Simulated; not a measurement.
**CH₄ClOSi radical: two torsions**

How does the energy of CH4ClOSi, SMILES [CH2][SiH](O)Cl, spin multiplicity 2 change over two coordinates at once? A grid of runs gives the map.

Computed with an electronic-structure code. Level: UKS PBE0-D4/def2-SVP.

### 1 The system as given

SMILES `[CH2][SiH](O)Cl`, 8 atoms, charge 0, spin multiplicity 2.

Atoms are counted from 1 here; the program's logs count them from 0.

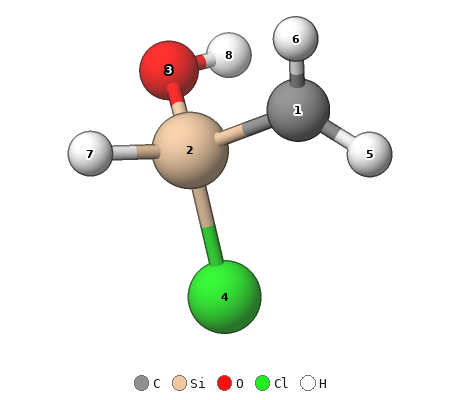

Start geometry, drawn with carbon grey, silicon light orange, oxygen red, chlorine green, hydrogen white; atoms are numbered from 1 in the order of the file.

Coordinates:

```tsv
atom	x (Å)	y (Å)	z (Å)
C1	-1.09618	0.68503	-0.09065
Si2	0.62650	0.01864	-0.18571
O3	1.03049	-0.92078	1.14184
Cl4	0.74578	-1.09274	-1.95211
H5	-1.89242	0.39185	-0.79587
H6	-1.39551	1.41094	0.68680
H7	1.67768	1.07976	-0.21087
H8	0.39587	-1.62971	1.35065
```

This geometry comes from a loose relaxation at PBE in a small basis, which is not shown.

### 2 Geometry optimisation

Contents of input.yaml:

```yaml
crystal:
  periodic: [false, false, false]
  atoms:
    - { symbol: C, position_ang: [-1.096184, 0.685033, -0.090645] }
    - { symbol: Si, position_ang: [0.6265, 0.018645, -0.18571] }
    - { symbol: O, position_ang: [1.030488, -0.920775, 1.141844] }
    - { symbol: Cl, position_ang: [0.745778, -1.092738, -1.952109] }
    - { symbol: H, position_ang: [-1.892422, 0.39185, -0.79587] }
    - { symbol: H, position_ang: [-1.395508, 1.410937, 0.686804] }
    - { symbol: H, position_ang: [1.677675, 1.079759, -0.210868] }
    - { symbol: H, position_ang: [0.395873, -1.629712, 1.350655] }
magnetization:
  spin_polarized: true
  initial_magnetization: 1
basis:
  gaussian: { orbitals: def2-SVP }
hamiltonian:
  xc: pbe0
  dispersion: d4
output:
  forces: true
relax:
  f_tol: 0.003
  max_steps: 120
```

Started as:

```bash
dft run input.yaml --threads 1 --pin off --max-ram 2560MiB --backend cpu --events-out ev --progress --plain --runs-dir out
```

Standard output:

```text
Warning: RAYON_NUM_THREADS=1 ignored (pool sized by the plan → 1); use --threads N
The last accepted step is kept in <dir> (removed where the run ends without a failure and the disk answers)
Engine: dft, aarch64-unknown-linux-gnu
Functional definition: PBE0
  parameter a = 0.25
  parameter kappa = 0.804
  parameter beta = 0.06672455060314922
  exchange = (1 - a)*pbe_x(kappa = kappa, mu = beta*pi^2/3) + a*exact_x
  correlation = pbe_c(beta = beta)
869 factors; integrals over basis functions are off by at most 2.7e-4 eV
mean field evaluation 1: about -23525.7054 eV, gradient 3.6e1 eV
mean field evaluation 2: about -23520.2517 eV, gradient 5.2e1 eV
mean field evaluation 4: about -23530.7678 eV, gradient 1.7e0 eV
mean field evaluation 8: about -23530.7900 eV, gradient 1.0e-1 eV
mean field evaluation 16: about -23530.7901 eV, gradient 6.3e-5 eV
mean field -23530.79014137 eV, -864.7405879531 hartree, gradient 6.3e-5 eV, S^2 0.753990; 0 other end points of the search recorded, 0 dependent functions left out
the calculation of the forces begins
reference -23530.79016461 eV, -864.7405888068 hartree; 25, 24 occupied and 59, 60 virtual orbitals, 869 factors
relax step   1: F+E_penalty+E_count = -23530.93530227 eV  Δ(F+E_penalty+E_count) = +0.000e0 eV  max|allowed force component| = 5.519e-1 eV/Å  Δτ_max = 0.0000 Å  (29 SCF iters, accepted)
these checks for a lower state are left out or cut short: starts, cluster_reference, orbital_swaps, neighbouring_geometries, increment
869 factors; integrals over basis functions are off by at most 2.7e-4 eV
mean field -23530.80327538 eV, -864.7410706190 hartree, gradient 5.9e-5 eV, S^2 0.753921; 0 other end points of the search recorded, 0 dependent functions left out
the calculation of the forces begins
reference -23530.80329850 eV, -864.7410714686 hartree; 25, 24 occupied and 59, 60 virtual orbitals, 869 factors
relax step   2: F+E_penalty+E_count = -23530.94893891 eV  Δ(F+E_penalty+E_count) = -1.364e-2 eV  max|allowed force component| = 2.302e-1 eV/Å  Δτ_max = 0.0262 Å  (30 SCF iters, accepted)
these checks for a lower state are left out or cut short: starts, cluster_reference, orbital_swaps, neighbouring_geometries, increment
869 factors; integrals over basis functions are off by at most 2.7e-4 eV
mean field -23530.80553915 eV, -864.7411538108 hartree, gradient 5.8e-5 eV, S^2 0.753894; 0 other end points of the search recorded, 0 dependent functions left out
the calculation of the forces begins
reference -23530.80556226 eV, -864.7411546603 hartree; 25, 24 occupied and 59, 60 virtual orbitals, 869 factors
relax step   3: F+E_penalty+E_count = -23530.95127830 eV  Δ(F+E_penalty+E_count) = -2.339e-3 eV  max|allowed force component| = 8.274e-2 eV/Å  Δτ_max = 0.0155 Å  (29 SCF iters, accepted)
these checks for a lower state are left out or cut short: starts, cluster_reference, orbital_swaps, neighbouring_geometries, increment
869 factors; integrals over basis functions are off by at most 2.7e-4 eV
mean field evaluation 32: about -23530.8060 eV, gradient 1.2e-5 eV
mean field -23530.80600165 eV, -864.7411708076 hartree, gradient 1.2e-5 eV, S^2 0.753892; 0 other end points of the search recorded, 0 dependent functions left out
the calculation of the forces begins
reference -23530.80602478 eV, -864.7411716574 hartree; 25, 24 occupied and 59, 60 virtual orbitals, 869 factors
relax step   4: F+E_penalty+E_count = -23530.95176613 eV  Δ(F+E_penalty+E_count) = -4.878e-4 eV  max|allowed force component| = 3.818e-2 eV/Å  Δτ_max = 0.0139 Å  (26 SCF iters, accepted)
these checks for a lower state are left out or cut short: starts, cluster_reference, orbital_swaps, neighbouring_geometries, increment
869 factors; integrals over basis functions are off by at most 2.8e-4 eV
mean field -23530.80590263 eV, -864.7411671685 hartree, gradient 6.3e-5 eV, S^2 0.753889; 0 other end points of the search recorded, 0 dependent functions left out
the calculation of the forces begins
reference -23530.80592580 eV, -864.7411680200 hartree; 25, 24 occupied and 59, 60 virtual orbitals, 869 factors
relax step   5: F+E_penalty+E_count = -23530.95168385 eV  Δ(F+E_penalty+E_count) = +8.228e-5 eV  max|allowed force component| = 1.259e-1 eV/Å  Δτ_max = 0.0528 Å  (28 SCF iters, rejected (line search))
these checks for a lower state are left out or cut short: starts, cluster_reference, orbital_swaps, neighbouring_geometries, increment
869 factors; integrals over basis functions are off by at most 2.7e-4 eV
mean field -23530.80674146 eV, -864.7411979950 hartree, gradient 5.6e-5 eV, S^2 0.753895; 0 other end points of the search recorded, 0 dependent functions left out
the calculation of the forces begins
reference -23530.80676462 eV, -864.7411988460 hartree; 25, 24 occupied and 59, 60 virtual orbitals, 869 factors
relax step   6: F+E_penalty+E_count = -23530.95247538 eV  Δ(F+E_penalty+E_count) = -7.093e-4 eV  max|allowed force component| = 1.248e-2 eV/Å  Δτ_max = 0.0258 Å  (29 SCF iters, accepted)
these checks for a lower state are left out or cut short: starts, cluster_reference, orbital_swaps, neighbouring_geometries, increment
869 factors; integrals over basis functions are off by at most 2.7e-4 eV
mean field -23530.80695420 eV, -864.7412058129 hartree, gradient 5.6e-5 eV, S^2 0.753893; 0 other end points of the search recorded, 0 dependent functions left out
the calculation of the forces begins
reference -23530.80697738 eV, -864.7412066649 hartree; 25, 24 occupied and 59, 60 virtual orbitals, 869 factors
relax step   7: F+E_penalty+E_count = -23530.95266976 eV  Δ(F+E_penalty+E_count) = -1.944e-4 eV  max|allowed force component| = 1.877e-2 eV/Å  Δτ_max = 0.0260 Å  (28 SCF iters, accepted)
these checks for a lower state are left out or cut short: starts, cluster_reference, orbital_swaps, neighbouring_geometries, increment
869 factors; integrals over basis functions are off by at most 2.8e-4 eV
mean field -23530.80709005 eV, -864.7412108053 hartree, gradient 1.8e-5 eV, S^2 0.753892; 0 other end points of the search recorded, 0 dependent functions left out
the calculation of the forces begins
reference -23530.80711325 eV, -864.7412116581 hartree; 25, 24 occupied and 59, 60 virtual orbitals, 869 factors
relax step   8: F+E_penalty+E_count = -23530.95280568 eV  Δ(F+E_penalty+E_count) = -1.359e-4 eV  max|allowed force component| = 2.027e-2 eV/Å  Δτ_max = 0.0218 Å  (26 SCF iters, accepted)
these checks for a lower state are left out or cut short: starts, cluster_reference, orbital_swaps, neighbouring_geometries, increment
869 factors; integrals over basis functions are off by at most 2.8e-4 eV
mean field -23530.80711780 eV, -864.7412118253 hartree, gradient 6.1e-5 eV, S^2 0.753903; 0 other end points of the search recorded, 0 dependent functions left out
the calculation of the forces begins
reference -23530.80714110 eV, -864.7412126814 hartree; 25, 24 occupied and 59, 60 virtual orbitals, 869 factors
relax step   9: F+E_penalty+E_count = -23530.95283898 eV  Δ(F+E_penalty+E_count) = -3.330e-5 eV  max|allowed force component| = 1.044e-1 eV/Å  Δτ_max = 0.0722 Å  (26 SCF iters, accepted)
these checks for a lower state are left out or cut short: starts, cluster_reference, orbital_swaps, neighbouring_geometries, increment
869 factors; integrals over basis functions are off by at most 2.8e-4 eV
mean field evaluation 64: about -23530.8075 eV, gradient 2.2e-5 eV
mean field -23530.80745524 eV, -864.7412242261 hartree, gradient 2.2e-5 eV, S^2 0.753895; 0 other end points of the search recorded, 0 dependent functions left out
the calculation of the forces begins
reference -23530.80747852 eV, -864.7412250814 hartree; 25, 24 occupied and 59, 60 virtual orbitals, 869 factors
relax step  10: F+E_penalty+E_count = -23530.95314373 eV  Δ(F+E_penalty+E_count) = -3.048e-4 eV  max|allowed force component| = 5.146e-2 eV/Å  Δτ_max = 0.0104 Å  (26 SCF iters, accepted)
these checks for a lower state are left out or cut short: starts, cluster_reference, orbital_swaps, neighbouring_geometries, increment
869 factors; integrals over basis functions are off by at most 2.8e-4 eV
mean field -23530.80774673 eV, -864.7412349379 hartree, gradient 5.6e-5 eV, S^2 0.753880; 0 other end points of the search recorded, 0 dependent functions left out
the calculation of the forces begins
reference -23530.80777001 eV, -864.7412357937 hartree; 25, 24 occupied and 59, 60 virtual orbitals, 869 factors
relax step  11: F+E_penalty+E_count = -23530.95349994 eV  Δ(F+E_penalty+E_count) = -3.562e-4 eV  max|allowed force component| = 1.748e-2 eV/Å  Δτ_max = 0.0310 Å  (27 SCF iters, accepted)
these checks for a lower state are left out or cut short: starts, cluster_reference, orbital_swaps, neighbouring_geometries, increment
869 factors; integrals over basis functions are off by at most 2.8e-4 eV
mean field -23530.80791098 eV, -864.7412409741 hartree, gradient 5.8e-5 eV, S^2 0.753884; 0 other end points of the search recorded, 0 dependent functions left out
the calculation of the forces begins
reference -23530.80793430 eV, -864.7412418312 hartree; 25, 24 occupied and 59, 60 virtual orbitals, 869 factors
relax step  12: F+E_penalty+E_count = -23530.95364596 eV  Δ(F+E_penalty+E_count) = -1.460e-4 eV  max|allowed force component| = 2.226e-2 eV/Å  Δτ_max = 0.0401 Å  (28 SCF iters, accepted)
these checks for a lower state are left out or cut short: starts, cluster_reference, orbital_swaps, neighbouring_geometries, increment
869 factors; integrals over basis functions are off by at most 2.9e-4 eV
mean field -23530.80783511 eV, -864.7412381858 hartree, gradient 5.9e-5 eV, S^2 0.753887; 0 other end points of the search recorded, 0 dependent functions left out
the calculation of the forces begins
reference -23530.80785846 eV, -864.7412390438 hartree; 25, 24 occupied and 59, 60 virtual orbitals, 869 factors
relax step  13: F+E_penalty+E_count = -23530.95356677 eV  Δ(F+E_penalty+E_count) = +7.919e-5 eV  max|allowed force component| = 5.952e-2 eV/Å  Δτ_max = 0.0381 Å  (27 SCF iters, rejected (line search))
these checks for a lower state are left out or cut short: starts, cluster_reference, orbital_swaps, neighbouring_geometries, increment
869 factors; integrals over basis functions are off by at most 2.9e-4 eV
mean field -23530.80798052 eV, -864.7412435298 hartree, gradient 1.3e-5 eV, S^2 0.753883; 0 other end points of the search recorded, 0 dependent functions left out
the calculation of the forces begins
reference -23530.80800386 eV, -864.7412443872 hartree; 25, 24 occupied and 59, 60 virtual orbitals, 869 factors
relax step  14: F+E_penalty+E_count = -23530.95372099 eV  Δ(F+E_penalty+E_count) = -7.503e-5 eV  max|allowed force component| = 1.847e-2 eV/Å  Δτ_max = 0.0186 Å  (26 SCF iters, accepted)
these checks for a lower state are left out or cut short: starts, cluster_reference, orbital_swaps, neighbouring_geometries, increment
869 factors; integrals over basis functions are off by at most 2.9e-4 eV
mean field -23530.80801925 eV, -864.7412449529 hartree, gradient 1.2e-5 eV, S^2 0.753882; 0 other end points of the search recorded, 0 dependent functions left out
the calculation of the forces begins
reference -23530.80804259 eV, -864.7412458108 hartree; 25, 24 occupied and 59, 60 virtual orbitals, 869 factors
relax step  15: F+E_penalty+E_count = -23530.95375732 eV  Δ(F+E_penalty+E_count) = -3.633e-5 eV  max|allowed force component| = 2.207e-2 eV/Å  Δτ_max = 0.0175 Å  (26 SCF iters, accepted)
these checks for a lower state are left out or cut short: starts, cluster_reference, orbital_swaps, neighbouring_geometries, increment
869 factors; integrals over basis functions are off by at most 2.9e-4 eV
mean field evaluation 96: about -23530.8081 eV, gradient 1.1e-3 eV
mean field -23530.80805376 eV, -864.7412462211 hartree, gradient 2.5e-5 eV, S^2 0.753881; 0 other end points of the search recorded, 0 dependent functions left out
the calculation of the forces begins
reference -23530.80807711 eV, -864.7412470792 hartree; 25, 24 occupied and 59, 60 virtual orbitals, 869 factors
relax step  16: F+E_penalty+E_count = -23530.95379047 eV  Δ(F+E_penalty+E_count) = -3.315e-5 eV  max|allowed force component| = 1.897e-2 eV/Å  Δτ_max = 0.0135 Å  (26 SCF iters, accepted)
these checks for a lower state are left out or cut short: starts, cluster_reference, orbital_swaps, neighbouring_geometries, increment
869 factors; integrals over basis functions are off by at most 2.9e-4 eV
mean field -23530.80808649 eV, -864.7412474239 hartree, gradient 1.1e-5 eV, S^2 0.753879; 0 other end points of the search recorded, 0 dependent functions left out
the calculation of the forces begins
reference -23530.80810985 eV, -864.7412482823 hartree; 25, 24 occupied and 59, 60 virtual orbitals, 869 factors
relax step  17: F+E_penalty+E_count = -23530.95382553 eV  Δ(F+E_penalty+E_count) = -3.505e-5 eV  max|allowed force component| = 1.119e-2 eV/Å  Δτ_max = 0.0180 Å  (27 SCF iters, accepted)
these checks for a lower state are left out or cut short: starts, cluster_reference, orbital_swaps, neighbouring_geometries, increment
869 factors; integrals over basis functions are off by at most 2.9e-4 eV
mean field -23530.80809411 eV, -864.7412477039 hartree, gradient 2.1e-5 eV, S^2 0.753876; 0 other end points of the search recorded, 0 dependent functions left out
the calculation of the forces begins
reference -23530.80811748 eV, -864.7412485626 hartree; 25, 24 occupied and 59, 60 virtual orbitals, 869 factors
relax step  18: F+E_penalty+E_count = -23530.95382518 eV  Δ(F+E_penalty+E_count) = +3.425e-7 eV  max|allowed force component| = 5.741e-3 eV/Å  Δτ_max = 0.0136 Å  (25 SCF iters, rejected (line search))
these checks for a lower state are left out or cut short: starts, cluster_reference, orbital_swaps, neighbouring_geometries, increment
869 factors; integrals over basis functions are off by at most 2.9e-4 eV
mean field -23530.80809382 eV, -864.7412476931 hartree, gradient 2.4e-5 eV, S^2 0.753876; 0 other end points of the search recorded, 0 dependent functions left out
the calculation of the forces begins
reference -23530.80811718 eV, -864.7412485516 hartree; 25, 24 occupied and 59, 60 virtual orbitals, 869 factors
relax step  19: F+E_penalty+E_count = -23530.95383389 eV  Δ(F+E_penalty+E_count) = -8.365e-6 eV  max|allowed force component| = 3.228e-3 eV/Å  Δτ_max = 0.0066 Å  (26 SCF iters, accepted)
these checks for a lower state are left out or cut short: starts, cluster_reference, orbital_swaps, neighbouring_geometries, increment
869 factors; integrals over basis functions are off by at most 2.9e-4 eV
mean field -23530.80809147 eV, -864.7412476070 hartree, gradient 2.3e-5 eV, S^2 0.753875; 0 other end points of the search recorded, 0 dependent functions left out
the calculation of the forces begins
reference -23530.80811483 eV, -864.7412484655 hartree; 25, 24 occupied and 59, 60 virtual orbitals, 869 factors
relax step  20: F+E_penalty+E_count = -23530.95383450 eV  Δ(F+E_penalty+E_count) = -6.060e-7 eV  max|allowed force component| = 3.266e-3 eV/Å  Δτ_max = 0.0038 Å  (24 SCF iters, accepted)
these checks for a lower state are left out or cut short: starts, cluster_reference, orbital_swaps, neighbouring_geometries, increment
869 factors; integrals over basis functions are off by at most 2.9e-4 eV
mean field -23530.80809874 eV, -864.7412478739 hartree, gradient 2.1e-5 eV, S^2 0.753876; 0 other end points of the search recorded, 0 dependent functions left out
the calculation of the forces begins
reference -23530.80812210 eV, -864.7412487325 hartree; 25, 24 occupied and 59, 60 virtual orbitals, 869 factors
relax step  21: F+E_penalty+E_count = -23530.95383596 eV  Δ(F+E_penalty+E_count) = -1.460e-6 eV  max|allowed force component| = 9.139e-4 eV/Å  Δτ_max = 0.0010 Å  (22 SCF iters, accepted)
869 factors; integrals over basis functions are off by at most 2.9e-4 eV
mean field evaluation 128: about -23530.8081 eV, gradient 2.1e-5 eV
mean field -23530.80809874 eV, -864.7412478739 hartree, gradient 2.1e-5 eV, S^2 0.753876; 1 other end points of the search recorded, 0 dependent functions left out
the calculation of the forces begins
reference -23530.80812210 eV, -864.7412487325 hartree; 25, 24 occupied and 59, 60 virtual orbitals, 869 factors
Total energy: -23530.95385932 eV, -864.7466044766 hartree
Atom 0 at    -1.098232     0.674091    -0.092547 Å, force     0.000454    -0.000157    -0.000364 eV/Å
Atom 1 at     0.617765     0.012132    -0.191508 Å, force     0.000914     0.000573    -0.000255 eV/Å
Atom 2 at     1.030681    -0.863954     1.151278 Å, force    -0.000568    -0.000382    -0.000400 eV/Å
Atom 3 at     0.708234    -1.161129    -1.901424 Å, force    -0.000487    -0.000322     0.000217 eV/Å
Atom 4 at    -1.796529     0.644546    -0.935459 Å, force    -0.000456    -0.000078    -0.000280 eV/Å
Atom 5 at    -1.476677     1.164196     0.812387 Å, force     0.000019    -0.000037     0.000362 eV/Å
Atom 6 at     1.662228     1.059379    -0.296789 Å, force    -0.000009     0.000495     0.000341 eV/Å
Atom 7 at     0.444730    -1.586263     1.398162 Å, force     0.000133    -0.000091     0.000379 eV/Å
Dipole moment:    -0.394800     0.056386     0.239738 e Å
```

Wall time 99 s (1 thread of Arm Neoverse V2, shared host); peak memory 0.22 GiB.

Along the way:

```tsv
step	energy from step 1 (eV)	largest force component (eV/Å)
1	0.0000	0.5519
2	-0.0136	0.2302
3	-0.0160	0.0827
4	-0.0165	0.0382
5	-0.0164	0.1259
6	-0.0172	0.0125
7	-0.0174	0.0188
8	-0.0175	0.0203
9	-0.0175	0.1044
10	-0.0178	0.0515
11	-0.0182	0.0175
12	-0.0183	0.0223
13	-0.0183	0.0595
14	-0.0184	0.0185
15	-0.0185	0.0221
16	-0.0185	0.0190
17	-0.0185	0.0112
18	-0.0185	0.0057
19	-0.0185	0.0032
20	-0.0185	0.0033
21	-0.0185	0.0009
```

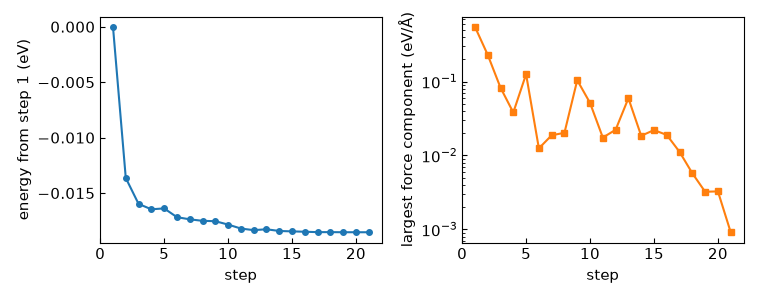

Energy and force, step by step.

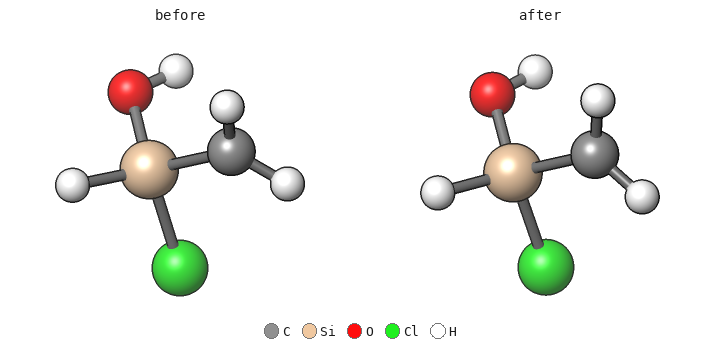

The geometry before (left) and after (right).

Distances of close pairs at the start and the end, largest changes first:

```tsv
bond	before (Å)	after (Å)	change (Å)
Si2–O3	1.676	1.656	-0.020
Si2–Cl4	2.090	2.076	-0.015
O3–H8	0.974	0.962	-0.012
Si2–H7	1.494	1.483	-0.011
C1–H6	1.105	1.097	-0.008
C1–H5	1.103	1.095	-0.008
C1–Si2	1.850	1.842	-0.008
```

### 3 Plan of the scan

First coordinate, dihedral C1–Si2–O3–H8: 18 values from −180 to 160 °, periodic. Second coordinate, dihedral H5–C1–Si2–O3: 18 values from −180 to 160 °, periodic.

Nothing else is relaxed (all other coordinates rigid). Energies count from the relaxed molecule at the same level. Points are written as (first, second).

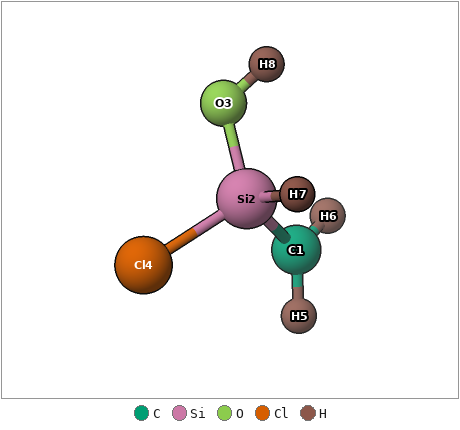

The geometry at (−80°, −160°).

Below, 3 of the grid's runs; all are launched alike.

(Part 1 of 2 ends here.)
